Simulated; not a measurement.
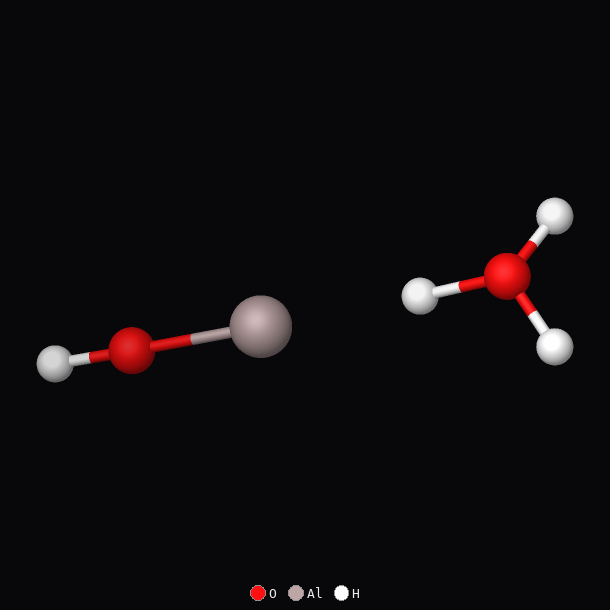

State: charge +1, singlet. The computed structure is the end point of a PBE0-D4/def2-TZVP optimisation. No frequency run is at hand to confirm it as a minimum. Properties computed with RKS PBE0-D4/def2-TZVPP.

What is the HOMO energy (Kohn–Sham orbital)?

Answer. −12.53 eV.

What is the dispersion correction?

Answer. −5.7 kJ/mol.

What is the LUMO energy (Kohn–Sham orbital)?

Answer. −5.58 eV.

Cost: the PBE0-D4/def2-TZVPP run behind this (7 atoms in its input) took 1.5 s of wall time on 2 threads of Arm Neoverse V1. The host was shared, so the time is rough. The program was a development build.
